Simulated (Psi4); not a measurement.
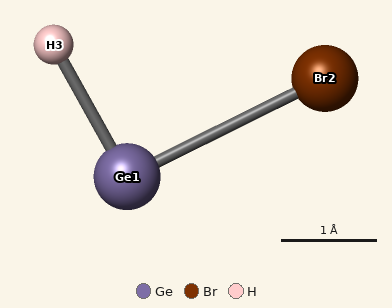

*The input geometry (ball-and-stick view, seen on its broad side; atoms are numbered from 1 in the order of the input). Sticks mark near contacts.*

Bond lengths as drawn: Br–Ge 2.34 Å and Ge–H 1.60 Å.

# GeHBr: single-point calculation

System: GeHBr, SMILES [GeH][Br].
Method: B3LYP/def2-TZVPD, RKS (Psi4 1.11).

The geometry comes from this level: PBE0-D4/def2-TZVP.

## Input file (job.py)
```python
import psi4

psi4.set_memory('1600 MB')
psi4.set_num_threads(1)
psi4.set_output_file('output.dat', False)

molecule = psi4.geometry("""
0 1
Ge     0.67916757    -1.62497549     0.17763426
Br     1.27291952     2.67811986     0.99380697
H     -1.97287407    -1.17578759    -1.19657458
units bohr
symmetry c1
""")

psi4.set_options({
    'basis': 'def2-TZVPD',
    'puream': True,
    'scf_type': 'df',
    'dft_radial_points': 99,
    'dft_spherical_points': 590,
    'df_basis_scf': 'cc-pvqz-jkfit',
})

energy_value = psi4.energy("b3lyp")
print(f'b3lyp energy: {energy_value:.10f} Eh')
```

Run as:
```bash
python job.py
```

## What the program printed
```
Psi4 1.11 release

   => Loading Basis Set <=

    Name: DEF2-TZVPD
    Role: ORBITAL
    Keyword: BASIS

         ---------------------------------------------------------
                                   SCF
                              RKS Reference
                        1 Threads,   1525 MiB Core
         ---------------------------------------------------------

  ==> Geometry <==

    Molecular point group: c1
    Full point group: Cs

    Geometry (in Bohr), charge = 0, multiplicity = 1:

       Center              X                  Y                   Z               Mass
    ------------   -----------------  -----------------  -----------------  -----------------
         GE          -0.446967141251    -2.221682393601    -0.000000000000    73.921177761000
         BR           0.462512998192     2.103610051752     0.000000000000    78.918337600000
         H           -3.433551780630    -1.770177401871     0.000000000000     1.007825032230

  Running in c1 symmetry.

  Rotational constants: A =      6.66600  B =      0.08008  C =      0.07913 [cm^-1]
  Rotational constants: A = 199841.51934  B =   2400.71440  C =   2372.21675 [MHz]
  Nuclear repulsion =  270.365368291373102

  Charge       = 0
  Multiplicity = 1
  Electrons    = 68
  Nalpha       = 34
  Nbeta        = 34

  ==> Algorithm <==

  SCF Algorithm Type is DF.
  DIIS enabled.
  MOM disabled.
  Fractional occupation disabled.
  Guess Type is SAD.
  Energy threshold   = 1.00e-06
  Density threshold  = 1.00e-06
  Integral threshold = 1.00e-12

  ==> Primary Basis <==

  Basis Set: DEF2-TZVPD
    Blend: DEF2-TZVPD
    Number of shells: 42
    Number of basis functions: 120
    Number of Cartesian functions: 136
    Spherical Harmonics?: true
    Max angular momentum: 3

  ==> DFT Potential <==

   => LibXC <=

    Version 7.1.2

   => Composite Functional: B3LYP <=

    B3LYP Hyb-GGA Exchange-Correlation Functional

    Deriv               =              1
    GGA                 =           TRUE
    Meta                =          FALSE

    Exchange Hybrid     =           TRUE
    MP2 Hybrid          =          FALSE

   => Exchange Functionals <=

    0.0800   Slater exchange
    0.7200         Becke 88

   => Exact (HF) Exchange <=

    0.2000               HF

   => Correlation Functionals <=

    0.1900   Vosko, Wilk & Nusair (VWN5_RPA)
    0.8100   Lee, Yang & Parr

   => LibXC Density Thresholds  <==

    XC_HYB_GGA_XC_B3LYP:  1.00E-15

   => Molecular Quadrature <=

    Radial Scheme          =       TREUTLER
    Pruning Scheme         =           NONE
    Nuclear Scheme         =       TREUTLER

    Blocking Scheme        =         OCTREE
    BS radius alpha        =              1
    Pruning alpha          =              1
    Radial Points          =             99
    Spherical Points       =            590
    Total Points           =         169528
    Total Blocks           =           1359
    Max Points             =            256
    Max Functions          =            115
    Weights Tolerance      =       1.00E-15

   => Loading Basis Set <=

    Name: CC-PVQZ-JKFIT
    Role: JKFIT
    Keyword: DF_BASIS_SCF

  ==> Integral Setup <==

  DFHelper Memory: AOs need 0.057 GiB; user supplied 0.659 GiB.
  SCF_SUBTYPE=INCORE selected. In-core MEM_DF algorithm will be used.
  Using in-core AOs.

  ==> MemDFJK: Density-Fitted J/K Matrices <==

    J tasked:                   Yes
    K tasked:                   Yes
    wK tasked:                   No
    Memory [MiB]:               674
    Algorithm:                 Core
    Schwarz Cutoff:           1E-12
    Mask sparsity (%):       1.8056
    Fitting Condition:        1E-10

   => Auxiliary Basis Set <=

  Basis Set: CC-PVQZ-JKFIT
    Blend: CC-PVQZ-JKFIT
    Number of shells: 117
    Number of basis functions: 487
    Number of Cartesian functions: 646
    Spherical Harmonics?: true
    Max angular momentum: 5

  Cached 100.0% of DFT collocation blocks in 0.459 [GiB].

  Minimum eigenvalue in the overlap matrix is 1.0024829145E-03.
  Reciprocal condition number of the overlap matrix is 1.7954646055E-04.
    Using symmetric orthogonalization.

  ==> Pre-Iterations <==

  SCF Guess: Superposition of Atomic Densities via on-the-fly atomic UHF (no occupation information).

   -------------------------
    Irrep   Nso     Nmo
   -------------------------
     A        120     120
   -------------------------
    Total     120     120
   -------------------------

  ==> Iterations <==

                           Total Energy        Delta E     RMS |[F,P]|

   @DF-RKS iter SAD: -4646.91142240029058   -4.64691e+03   0.00000e+00
   @DF-RKS iter   1: -4650.09965292437846   -3.18823e+00   2.81638e-02 ADIIS/DIIS
   @DF-RKS iter   2: -4646.38547607140663    3.71418e+00   5.40380e-02 ADIIS/DIIS
   @DF-RKS iter   3: -4651.79530393507412   -5.40983e+00   5.72045e-03 ADIIS/DIIS
   @DF-RKS iter   4: -4651.84219228100847   -4.68883e-02   1.95587e-03 ADIIS/DIIS
   @DF-RKS iter   5: -4651.85126795645829   -9.07568e-03   4.42818e-04 ADIIS/DIIS
   @DF-RKS iter   6: -4651.85303177626702   -1.76382e-03   1.27004e-04 ADIIS/DIIS
   @DF-RKS iter   7: -4651.85318486384767   -1.53088e-04   1.79463e-05 DIIS
   @DF-RKS iter   8: -4651.85318755578101   -2.69193e-06   3.06399e-06 DIIS
   @DF-RKS iter   9: -4651.85318762254428   -6.67633e-08   4.04490e-07 DIIS
  Energy and wave function converged.

  ==> Post-Iterations <==

   Electrons on quadrature grid:
      Ntotal   =   67.9999995222 ; deviation = -4.778e-07

    Orbital Energies [Eh]
    ---------------------

    Doubly Occupied:

       1A   -482.853805     2A   -398.779195     3A    -62.501698
       4A    -56.316542     5A    -56.315578     6A    -56.314431
       7A    -49.819328     8A    -44.342094     9A    -44.339996
      10A    -44.338059    11A     -8.692146    12A     -6.517631
      13A     -6.514350    14A     -6.510838    15A     -6.251073
      16A     -4.427838    17A     -4.421588    18A     -4.415211
      19A     -2.633396    20A     -2.632776    21A     -2.630018
      22A     -2.627341    23A     -2.626918    24A     -1.249439
      25A     -1.247999    26A     -1.242568    27A     -1.239021
      28A     -1.237284    29A     -0.772542    30A     -0.520512
      31A     -0.351522    32A     -0.315019    33A     -0.312899
      34A     -0.255225

    Virtual:

      35A     -0.124387    36A     -0.034366    37A      0.003098
      38A      0.030492    39A      0.039703    40A      0.039792
      41A      0.050528    42A      0.070613    43A      0.087411
      44A      0.094277    45A      0.100090    46A      0.132202
      47A      0.142337    48A      0.153058    49A      0.160792
      50A      0.164559    51A      0.170453    52A      0.195008
      53A      0.220826    54A      0.234302    55A      0.279026
      56A      0.308171    57A      0.312823    58A      0.321757
      59A      0.336950    60A      0.361170    61A      0.373938
      62A      0.391352    63A      0.439235    64A      0.444059
      65A      0.456566    66A      0.471260    67A      0.475999
      68A      0.500018    69A      0.504428    70A      0.508684
      71A      0.563554    72A      0.601166    73A      0.635147
      74A      0.962860    75A      0.969245    76A      0.975441
      77A      0.980201    78A      1.011171    79A      1.030005
      80A      1.044097    81A      1.053310    82A      1.068108
      83A      1.125076    84A      1.128443    85A      1.236278
      86A      1.298233    87A      1.496012    88A      1.504462
      89A      1.506367    90A      1.511741    91A      1.524621
      92A      1.528259    93A      1.549864    94A      1.566052
      95A      1.607683    96A      1.678020    97A      1.686342
      98A      1.748790    99A      1.774005   100A      1.785330
     101A      1.847547   102A      1.966698   103A      2.068964
     104A      2.341121   105A      2.599010   106A      2.696981
     107A      2.727420   108A      2.758170   109A      2.773296
     110A      2.897740   111A      3.739214   112A      3.998829
     113A      4.096592   114A      4.123299   115A      4.125683
     116A      4.131063   117A      4.153031   118A      4.520460
     119A      5.295790   120A      7.554807

    Final Occupation by Irrep:
              A
    DOCC [    34 ]
    NA   [    34 ]
    NB   [    34 ]

  @DF-RKS Final Energy: -4651.85318762254428

   => Energetics <=

    Nuclear Repulsion Energy =            270.3653682913731018
    One-Electron Energy =               -7016.9103141289961059
    Two-Electron Energy =                2232.0200395718525215
    DFT Exchange-Correlation Energy =    -137.3282813567728056
    Empirical Dispersion Energy =           0.0000000000000000
    VV10 Nonlocal Energy =                  0.0000000000000000
    Total Energy =                      -4651.8531876225442829

Computation Completed

Properties will be evaluated at   0.000000,   0.000000,   0.000000 [a0]

Properties computed using the SCF density matrix

 Multipole Moments:

 ------------------------------------------------------------------------------------
     Multipole            Electronic (a.u.)      Nuclear  (a.u.)        Total (a.u.)
 ------------------------------------------------------------------------------------

 L = 1.  Multiply by 2.5417464519 to convert [e a0] to [Debye]
 Dipole X            :          1.4305672           -1.5485454           -0.1179782
 Dipole Y            :         -1.4316727            0.7623378           -0.6693349
 Dipole Z            :          0.0000000            0.0000000            0.0000000
 Magnitude           :                                                    0.6796529

 ------------------------------------------------------------------------------------

	total time  =          8 seconds =       0.13 minutes
```

## Standard output
```
b3lyp energy: -4651.8531876225 Eh
```

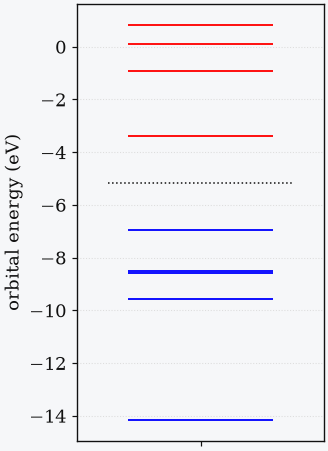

*Orbital energies near the frontier; the dotted line parts filled from empty levels, and levels within 0.02 eV of each other stand side by side.*

Highest filled −6.95 eV, lowest empty −3.38 eV, 3.57 eV apart.

## Results in brief

```csv
quantity,value
outcome,converged
total energy,−4651.853188 hartree
basis functions,120
HOMO,−6.95 eV
LUMO,−3.38 eV
dipole moment,1.73 D
hardware,"1 thread of Intel Xeon @ 2.50GHz (Skylake/Cascade Lake), 16 GiB of memory available, shared host"
wall time,9.3 s
peak memory,0.76 GiB
```
